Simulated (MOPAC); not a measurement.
## Frequency calculation of BSiNH3OF (part 1 of 2)

The run: frequency calculation of BSiNH3OF, SMILES NB1O[SiH]1F. Method and program: PM3, closed shell, COSMO solvent water (MOPAC 23.2.5).

The geometry was optimised with PM3.

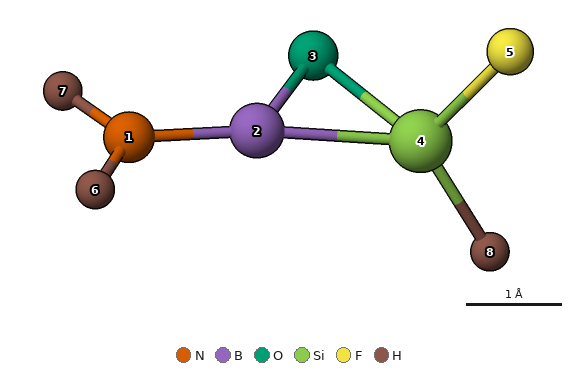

Figure 1. The structure as given in the input (ball-and-stick view, seen at a tilt; atoms are numbered from 1 in the order of the input). Bond lengths as drawn: B–N 1.38 Å, B–O 1.45 Å, B–Si 1.73 Å, F–Si 1.60 Å, H–N 0.99 Å, H–Si 1.50 Å and O–Si 1.72 Å.

The input (input.mop):
```
pm3 eps=78.4 charge=0 thermo force aux(precision=6) t=10m threads=1
PM3 frequencies
NB1O[SiH]1F
N      0.483975 1     1.148062 1     1.117231 1
B      0.100057 1     0.222887 1     0.173622 1
O      0.785384 1    -1.026641 1    -0.094450 1
Si    -0.594748 1    -0.745814 1    -1.081379 1
F     -1.789345 1    -1.760978 1    -0.757210 1
H     -0.019139 1     1.984682 1     1.265489 1
H      1.270050 1     1.046690 1     1.707940 1
H     -0.448344 1    -0.465412 1    -2.544293 1
```

Launched with:
```bash
mopac input.mop
```

The program's output:
```
MOPAC v23.2.5
PM3 CALCULATION RESULTS

 *  PM3        - The PM3 Hamiltonian to be used
 *
 *
 *
 *                 CHARGE ON SYSTEM = 0
 *
 *
 *
 *  EPS=78.4   - USE COSMO IMPLICIT SOLVATION MODEL
 *  FORCE      - FORCE CALCULATION SPECIFIED
 *  THREADS=1  - MULTI-THREADING NOT USED
 *  AUX        - OUTPUT AUXILIARY INFORMATION
 *  THERMO     - THERMODYNAMIC QUANTITIES TO BE CALCULATED
pm3 eps=78.4 charge=0 thermo force aux(precision=6) t=10m threads=1
 PM3 frequencies
 NB1O[SiH]1F
   ATOM   CHEMICAL          X               Y               Z
  NUMBER   SYMBOL      (ANGSTROMS)     (ANGSTROMS)     (ANGSTROMS)

     1       N          0.48397500  *   1.14806200  *   1.11723100  *
     2       B          0.10005700  *   0.22288700  *   0.17362200  *
     3       O          0.78538400  *  -1.02664100  *  -0.09445000  *
     4      Si         -0.59474800  *  -0.74581400  *  -1.08137900  *
     5       F         -1.78934500  *  -1.76097800  *  -0.75721000  *
     6       H         -0.01913900  *   1.98468200  *   1.26548900  *
     7       H          1.27005000  *   1.04669000  *   1.70794000  *
     8       H         -0.44834400  *  -0.46541200  *  -2.54429300  *

          CARTESIAN COORDINATES

    NO.       ATOM           X           Y           Z

     1         N          0.4840      1.1481      1.1172
     2         B          0.1001      0.2229      0.1736
     3         O          0.7854     -1.0266     -0.0944
     4        Si         -0.5947     -0.7458     -1.0814
     5         F         -1.7893     -1.7610     -0.7572
     6         H         -0.0191      1.9847      1.2655
     7         H          1.2700      1.0467      1.7079
     8         H         -0.4483     -0.4654     -2.5443

           Empirical Formula: H3 N O B Si F  =     8 atoms

      MOLECULAR POINT GROUP   :   C1

      RHF CALCULATION, NO. OF DOUBLY OCCUPIED LEVELS = 14

          HEAT OF FORMATION =    -171.556914 KCALS/MOLE

          CARTESIAN COORDINATE DERIVATIVES

   NUMBER  ATOM         X            Y            Z

     1       N      0.172009     0.053849     0.020820
     2       B     -0.257184    -0.247133    -0.088767
     3       O      0.054026     0.235840    -0.075874
     4      Si      0.016938    -0.012387     0.077684
     5       F      0.044293    -0.078264     0.021952
     6       H      0.021635    -0.030348     0.041398
     7       H     -0.033121     0.055326     0.009913
     8       H     -0.018596     0.023117    -0.007127

 DIPOLE           X         Y         Z       TOTAL
 POINT-CHG.    -2.144    -2.616    -1.471     3.689
 HYBRID        -0.853     0.861     0.223     1.232
 SUM           -2.997    -1.756    -1.248     3.691

          GRADIENT NORM =   0.50562

          MOLECULAR WEIGHT =   90.92

          ROTATIONAL CONSTANTS IN CM(-1)

          A =    0.35338653   B =    0.08518202   C =    0.07957735

           PRINCIPAL MOMENTS OF INERTIA IN UNITS OF 10**(-40)*GRAM-CM**2

          A =       79.2128   B =      328.6228   C =      351.7678

          ORIENTATION OF MOLECULE IN FORCE CALCULATION

    NO.       ATOM         X         Y         Z

     1          N      -2.3447    0.0042   -0.2644
     2          B      -0.9686    0.0042   -0.2644
     3          O      -0.1359    1.1914   -0.2644
     4         Si       0.7371   -0.2903   -0.2795
     5          F       1.5305   -0.5412    1.0880
     6          H      -2.8685   -0.8329   -0.2605
     7          H      -2.9009    0.8213   -0.2631
     8          H       1.5108   -0.7133   -1.4889

    FIRST DERIVATIVES WILL BE USED IN THE CALCULATION OF SECOND DERIVATIVES

          ESTIMATED TIME TO COMPLETE CALCULATION =        0.38 SECONDS

    FOR POINT-GROUP C1   THERE ARE   1 UNIQUE SYMMETRY FUNCTIONS.

 STEP:   1 TIME =     0.01 SECS, INTEGRAL =      0.01 TIME LEFT:    599.98
 STEP:   2 TIME =     0.01 SECS, INTEGRAL =      0.02 TIME LEFT:    599.98
 STEP:   3 TIME =     0.01 SECS, INTEGRAL =      0.02 TIME LEFT:    599.97
 STEP:   4 TIME =     0.01 SECS, INTEGRAL =      0.03 TIME LEFT:    599.96
 STEP:   5 TIME =     0.01 SECS, INTEGRAL =      0.04 TIME LEFT:    599.95
 STEP:   6 TIME =     0.01 SECS, INTEGRAL =      0.05 TIME LEFT:    599.94
 STEP:   7 TIME =     0.01 SECS, INTEGRAL =      0.06 TIME LEFT:    599.93
 STEP:   8 TIME =     0.01 SECS, INTEGRAL =      0.07 TIME LEFT:    599.92
 STEP:   9 TIME =     0.01 SECS, INTEGRAL =      0.08 TIME LEFT:    599.91
 STEP:  10 TIME =     0.01 SECS, INTEGRAL =      0.09 TIME LEFT:    599.91
 STEP:  11 TIME =     0.01 SECS, INTEGRAL =      0.09 TIME LEFT:    599.90
 STEP:  12 TIME =     0.01 SECS, INTEGRAL =      0.10 TIME LEFT:    599.89
 STEP:  13 TIME =     0.00 SECS, INTEGRAL =      0.11 TIME LEFT:    599.89
 STEP:  14 TIME =     0.01 SECS, INTEGRAL =      0.11 TIME LEFT:    599.88
 STEP:  15 TIME =     0.01 SECS, INTEGRAL =      0.12 TIME LEFT:    599.87
 STEP:  16 TIME =     0.01 SECS, INTEGRAL =      0.13 TIME LEFT:    599.86
 STEP:  17 TIME =     0.00 SECS, INTEGRAL =      0.13 TIME LEFT:    599.86
 STEP:  18 TIME =     0.01 SECS, INTEGRAL =      0.14 TIME LEFT:    599.85
 STEP:  19 TIME =     0.00 SECS, INTEGRAL =      0.14 TIME LEFT:    599.85
 STEP:  20 TIME =     0.00 SECS, INTEGRAL =      0.15 TIME LEFT:    599.84
 STEP:  21 TIME =     0.01 SECS, INTEGRAL =      0.16 TIME LEFT:    599.84
 STEP:  22 TIME =     0.01 SECS, INTEGRAL =      0.16 TIME LEFT:    599.83
 STEP:  23 TIME =     0.00 SECS, INTEGRAL =      0.17 TIME LEFT:    599.82
 STEP:  24 TIME =     0.00 SECS, INTEGRAL =      0.17 TIME LEFT:    599.82

(To convert to Hartree/Bohr^2, multiply by (10^(-21) x N x a0^2)/(4.184 x 627.51) =  0.0642)

           FORCE MATRIX IN MILLIDYNES/ANGSTROM

                  N  1       B  2       O  3      Si  4       F  5       H  6
 ------------------------------------------------------------------------------
     N    1  15.664552
     B    2   5.752288  10.270860
     O    3   1.166870   3.577997   7.437353
    Si    4   0.194585   2.688292   4.756333   9.978817
     F    5   0.078452   0.279337   0.333874   5.138466   5.692531
     H    6   6.423018   0.392468   0.151049   0.031009   0.013081   7.012704
     H    7   6.376458   0.371931   0.111187   0.117064   0.022769   0.837235
     H    8   0.029105   0.153258   0.220572   1.942726   0.289292   0.004481

                  H  7       H  8
 ------------------------------
     H    7   6.948019
     H    8   0.011638   2.184882

          HEAT OF FORMATION =    -171.556914 KCALS/MOLE

          ZERO POINT ENERGY      28.618 KCAL/MOL

           NORMAL COORDINATE ANALYSIS (Total motion = 1 Angstrom)

   Root No.       1         2         3         4         5         6         7         8

                 1 A       2 A       3 A       4 A       5 A       6 A       7 A       8 A

                 147.6     248.0     307.2     407.4     543.6     578.3     628.6     690.5

           1   -0.0383    0.0045    0.0247    0.0280    0.1257    0.0259   -0.0096   -0.0022
           2    0.0384    0.0537   -0.0695    0.0066   -0.0035    0.0044   -0.0034   -0.0020
           3   -0.1201    0.0072   -0.0170   -0.0496    0.0092   -0.0081    0.0052   -0.0734
           4   -0.0363    0.0075    0.0146    0.0246    0.0854    0.0175   -0.0063   -0.0061
           5   -0.0042   -0.0587    0.0993   -0.0568   -0.0905    0.0062   -0.0030   -0.0054
           6    0.0691   -0.0292    0.0443    0.2112   -0.0464    0.0303   -0.0636   -0.0010
           7   -0.0169    0.0156    0.0814   -0.0170   -0.0217   -0.0046    0.0081    0.0059
           8   -0.0194   -0.0671    0.0510   -0.0102    0.0361    0.0049   -0.0022    0.0003
           9    0.0534    0.1288    0.0329   -0.0129    0.0078   -0.0114    0.0401    0.0010
          10   -0.0393    0.0179   -0.0420    0.0298   -0.0764   -0.0245    0.0065   -0.0043
          11   -0.0334   -0.0579   -0.0359    0.0333    0.0097   -0.0294    0.0076    0.0041
          12    0.0451   -0.0700   -0.0170   -0.0428    0.0288    0.0025   -0.0024    0.0020
          13    0.1333   -0.0536   -0.0308   -0.0611   -0.0135   -0.0044   -0.0010    0.0056
          14    0.0374    0.1238    0.0293   -0.0104    0.0060    0.0059    0.0018   -0.0008
          15   -0.0448    0.0071   -0.0128   -0.0031   -0.0288   -0.0075   -0.0023    0.0041
          16   -0.0676   -0.0835    0.1777   -0.0389   -0.0023    0.0213   -0.0127   -0.0111
          17    0.0569    0.1087   -0.1663    0.0501    0.0801    0.0095    0.0002    0.0055
          18   -0.1200   -0.1296   -0.0167    0.1357   -0.0386    0.1970    0.4028    0.3781
          19   -0.0097    0.0893   -0.1210    0.0925    0.2603    0.0386   -0.0075    0.0125
          20    0.0584    0.1123   -0.1712    0.0516    0.0873    0.0129   -0.0013    0.0072
          21   -0.1941    0.1401   -0.0101   -0.1960    0.0344   -0.1383   -0.3195    0.4780
          22   -0.1488    0.1138   -0.0970   -0.1162   -0.1916    0.2305   -0.0702    0.0140
          23   -0.0688    0.0081   -0.1218   -0.1545   -0.1034    0.4794   -0.1298   -0.0313
          24   -0.0169   -0.0239   -0.0197   -0.0601   -0.0094   -0.0188   -0.0020    0.0254

   Root No.       9        10        11        12        13        14        15        16

                 9 A      10 A      11 A      12 A      13 A      14 A      15 A      16 A

                 749.0     764.3     876.2     930.3    1092.3    1420.7    1654.4    1932.8

           1   -0.0627    0.0082   -0.0216    0.0195   -0.0747   -0.1059   -0.0775    0.0009
           2   -0.0443   -0.0002   -0.0623    0.0562    0.0433   -0.0030   -0.0021   -0.0000
           3    0.0061    0.0028    0.0022    0.0020   -0.0010   -0.0019    0.0003    0.0000
           4   -0.0527    0.0029   -0.0097   -0.0092    0.0285    0.2631    0.0358   -0.0029
           5   -0.1021    0.0009    0.0182   -0.0717   -0.1786    0.0313   -0.0010   -0.0019
           6    0.0081    0.0195    0.0010    0.0005    0.0007    0.0007    0.0000   -0.0009
           7    0.1737   -0.0189   -0.0009    0.0254    0.0058   -0.0055    0.0014    0.0006
           8   -0.0260    0.0186    0.0735   -0.0305    0.1829   -0.0433   -0.0002    0.0023
           9   -0.0077    0.0092    0.0007   -0.0008    0.0007   -0.0004   -0.0001   -0.0006
          10   -0.0327   -0.0234   -0.0119   -0.0632    0.0364   -0.0282   -0.0018    0.0169
          11    0.0612    0.0065   -0.0179    0.0370   -0.0531    0.0147    0.0010   -0.0100
          12    0.0241   -0.0103   -0.0505   -0.0668    0.0104   -0.0039   -0.0001   -0.0260
          13   -0.0174    0.0107    0.0434    0.0592   -0.0096    0.0021   -0.0002    0.0009
          14    0.0087   -0.0089   -0.0136   -0.0182    0.0035   -0.0011   -0.0000   -0.0004
          15   -0.0369   -0.0278    0.0760    0.1002   -0.0148    0.0048    0.0000   -0.0021
          16   -0.2357    0.0020   -0.3294    0.2948    0.0863   -0.2600    0.3649    0.0006
          17    0.0622    0.0041    0.1337   -0.1192   -0.0699    0.0707   -0.2369    0.0002
          18   -0.0595   -0.0079   -0.0141   -0.0019    0.0050    0.0106   -0.0024   -0.0001
          19    0.0814    0.0170    0.2629   -0.2314   -0.2991   -0.2401    0.3640    0.0006
          20    0.0565    0.0057    0.1377   -0.1221   -0.1080   -0.0692    0.2542   -0.0001
          21   -0.0202   -0.0516   -0.0201   -0.0325    0.0102    0.0106   -0.0008   -0.0005
          22    0.0739    0.5868    0.0013    0.0063    0.0184   -0.0164   -0.0033   -0.4787
          23    0.1362   -0.3241   -0.0091    0.0258    0.0030    0.0042   -0.0012    0.2717
          24    0.0556    0.4763   -0.0422   -0.0136   -0.0322    0.0226    0.0019    0.7826

   Root No.      17        18

                17 A      18 A

                3466.2    3580.9

           1    0.0037   -0.0350
           2   -0.0560   -0.0050
           3    0.0001    0.0001
           4   -0.0003    0.0018
           5   -0.0006   -0.0002
           6   -0.0000    0.0000
           7    0.0003    0.0001
           8    0.0002    0.0001
           9   -0.0000   -0.0000
          10   -0.0001    0.0001
          11    0.0000   -0.0000
          12    0.0000    0.0000
          13   -0.0000   -0.0000
          14   -0.0000    0.0000
          15    0.0000   -0.0000
          16    0.2371    0.2429
          17    0.3628    0.4572
          18   -0.0017   -0.0018
          19   -0.2881    0.2188
          20    0.4198   -0.3872
          21    0.0009   -0.0001
          22   -0.0001    0.0000
          23   -0.0002    0.0000
          24   -0.0001    0.0000

           MASS-WEIGHTED COORDINATE ANALYSIS (NORMAL COORDINATES)

   Root No.       1         2         3         4         5         6         7         8

                 1 A       2 A       3 A       4 A       5 A       6 A       7 A       8 A

                 147.6     248.0     307.2     407.4     543.6     578.3     628.6     690.5

           1   -0.1441    0.0159    0.1157    0.1121    0.5309    0.1504   -0.0595   -0.0119
           2    0.1445    0.1911   -0.3260    0.0263   -0.0148    0.0257   -0.0213   -0.0109
           3   -0.4516    0.0255   -0.0796   -0.1987    0.0389   -0.0468    0.0325   -0.4071
           4   -0.1199    0.0235    0.0601    0.0867    0.3167    0.0891   -0.0344   -0.0296
           5   -0.0140   -0.1835    0.4095   -0.1998   -0.3358    0.0315   -0.0164   -0.0263
           6    0.2281   -0.0912    0.1827    0.7430   -0.1722    0.1544   -0.3462   -0.0050
           7   -0.0679    0.0594    0.4086   -0.0726   -0.0980   -0.0283    0.0536    0.0347
           8   -0.0780   -0.2549    0.2556   -0.0436    0.1628    0.0304   -0.0146    0.0015
           9    0.2148    0.4896    0.1648   -0.0551    0.0354   -0.0706    0.2658    0.0060
          10   -0.2093    0.0903   -0.2791    0.1692   -0.4569   -0.2013    0.0573   -0.0335
          11   -0.1781   -0.2917   -0.2388    0.1890    0.0580   -0.2414    0.0667    0.0324
          12    0.2400   -0.3527   -0.1129   -0.2428    0.1720    0.0203   -0.0209    0.0160
          13    0.5835   -0.2220   -0.1686   -0.2852   -0.0666   -0.0296   -0.0072    0.0362
          14    0.1638    0.5125    0.1601   -0.0486    0.0294    0.0402    0.0132   -0.0051
          15   -0.1963    0.0294   -0.0699   -0.0143   -0.1416   -0.0503   -0.0163    0.0264
          16   -0.0682   -0.0797    0.2238   -0.0418   -0.0026    0.0331   -0.0211   -0.0166
          17    0.0574    0.1037   -0.2094    0.0538    0.0907    0.0147    0.0003    0.0082
          18   -0.1210   -0.1237   -0.0210    0.1457   -0.0438    0.3064    0.6696    0.5624
          19   -0.0098    0.0852   -0.1524    0.0994    0.2948    0.0600   -0.0125    0.0187
          20    0.0589    0.1071   -0.2156    0.0555    0.0989    0.0200   -0.0022    0.0107
          21   -0.1957    0.1336   -0.0127   -0.2105    0.0390   -0.2151   -0.5312    0.7110
          22   -0.1501    0.1086   -0.1221   -0.1248   -0.2170    0.3585   -0.1166    0.0209
          23   -0.0694    0.0078   -0.1534   -0.1659   -0.1171    0.7456   -0.2158   -0.0466
          24   -0.0170   -0.0228   -0.0248   -0.0646   -0.0107   -0.0292   -0.0033    0.0378

   Root No.       9        10        11        12        13        14        15        16

                 9 A      10 A      11 A      12 A      13 A      14 A      15 A      16 A

                 749.0     764.3     876.2     930.3    1092.3    1420.7    1654.4    1932.8

           1   -0.2340    0.0355   -0.1042    0.0796   -0.2515   -0.3755   -0.4152    0.0034
           2   -0.1652   -0.0010   -0.3000    0.2291    0.1457   -0.0107   -0.0111   -0.0000
           3    0.0226    0.0123    0.0105    0.0081   -0.0033   -0.0066    0.0016    0.0000
           4   -0.1726    0.0110   -0.0412   -0.0329    0.0844    0.8199    0.1685   -0.0098
           5   -0.3347    0.0033    0.0768   -0.2567   -0.5284    0.0975   -0.0048   -0.0065
           6    0.0265    0.0744    0.0042    0.0018    0.0022    0.0022    0.0000   -0.0030
           7    0.6923   -0.0881   -0.0046    0.1106    0.0210   -0.0207    0.0079    0.0025
           8   -0.1038    0.0864    0.3780   -0.1329    0.6581   -0.1643   -0.0009    0.0093
           9   -0.0309    0.0427    0.0035   -0.0035    0.0026   -0.0014   -0.0003   -0.0025
          10   -0.1727   -0.1438   -0.0813   -0.3648    0.1738   -0.1418   -0.0139    0.0916
          11    0.3233    0.0402   -0.1224    0.2135   -0.2532    0.0739    0.0073   -0.0544
          12    0.1275   -0.0633   -0.3444   -0.3853    0.0496   -0.0198   -0.0008   -0.1410
          13   -0.0757    0.0541    0.2431    0.2810   -0.0378    0.0087   -0.0012    0.0039
          14    0.0377   -0.0453   -0.0764   -0.0864    0.0138   -0.0047   -0.0003   -0.0018
          15   -0.1605   -0.1409    0.4261    0.4754   -0.0580    0.0198    0.0003   -0.0093
          16   -0.2359    0.0024   -0.4253    0.3221    0.0780   -0.2474    0.5246    0.0006
          17    0.0622    0.0048    0.1727   -0.1302   -0.0631    0.0672   -0.3406    0.0003
          18   -0.0595   -0.0092   -0.0182   -0.0021    0.0045    0.0101   -0.0034   -0.0001
          19    0.0815    0.0199    0.3395   -0.2529   -0.2702   -0.2285    0.5233    0.0006
          20    0.0566    0.0066    0.1779   -0.1335   -0.0975   -0.0659    0.3655   -0.0001
          21   -0.0202   -0.0602   -0.0260   -0.0355    0.0092    0.0101   -0.0011   -0.0006
          22    0.0740    0.6847    0.0017    0.0069    0.0167   -0.0156   -0.0048   -0.4923
          23    0.1363   -0.3781   -0.0117    0.0282    0.0027    0.0040   -0.0017    0.2794
          24    0.0557    0.5557   -0.0545   -0.0149   -0.0291    0.0215    0.0027    0.8049

   Root No.      17        18

                17 A      18 A

                3466.2    3580.9

           1    0.0196   -0.1876
           2   -0.2980   -0.0269
           3    0.0004    0.0007
           4   -0.0012    0.0086
           5   -0.0030   -0.0007
           6   -0.0001    0.0001
           7    0.0018    0.0005
           8    0.0009    0.0006
           9   -0.0000   -0.0000
          10   -0.0006    0.0009
          11    0.0001   -0.0001
          12    0.0000    0.0001
          13   -0.0000   -0.0000
          14   -0.0001    0.0000
          15    0.0001   -0.0001
          16    0.3384    0.3494
          17    0.5178    0.6577
          18   -0.0024   -0.0025
          19   -0.4112    0.3147
          20    0.5992   -0.5570
          21    0.0013   -0.0002
          22   -0.0001    0.0000
          23   -0.0003    0.0000
          24   -0.0001    0.0000

          DESCRIPTION OF VIBRATIONS

 VIBRATION          1    1A          ATOM PAIR     ENERGY CONTRIBUTION    RADIAL
 FREQUENCY           147.64         N 1 -- B 2         +24.7% (197.2%)      0.1%
 TRANSITION DIPOLE   0.3052         N 1 -- H 6         +19.1% (173.4%)      1.0%
 TRAVEL (Ang.)       0.3160         N 1 -- H 7         +11.6% (134.8%)     23.5%
 REDUCED MASS        4.5738         B 2 -- Si4         +11.4% (134.2%)     10.4%
 EFFECTIVE MASS     49.2196         Si4 -- F 5         +11.0% (131.4%)      0.1%
 FORCE CONSTANT      0.0587

 VIBRATION          2    2A          ATOM PAIR     ENERGY CONTRIBUTION    RADIAL
 FREQUENCY           247.98         B 2 -- Si4         +16.8% (119.9%)      8.8%
 TRANSITION DIPOLE   0.9029         O 3 -- Si4         +14.2% (110.5%)      0.4%
 TRAVEL (Ang.)       0.2392         N 1 -- B 2         +14.0% (109.7%)      0.0%
 REDUCED MASS        4.7512         Si4 -- F 5         +13.8% (108.8%)      0.2%
 EFFECTIVE MASS     32.6469         N 1 -- H 7         +10.7% ( 95.9%)     49.8%
 FORCE CONSTANT      0.1721         Si4 -- H 8         +10.3% ( 94.2%)     58.7%
                            B 2 -- O 3         +10.1% ( 93.0%)      0.4%
```

Cost: the MOPAC run behind this (8 atoms in its input) needed 0.24 s of wall time on one thread of Intel Xeon Platinum 8488C (Sapphire Rapids). The host was shared with other jobs.
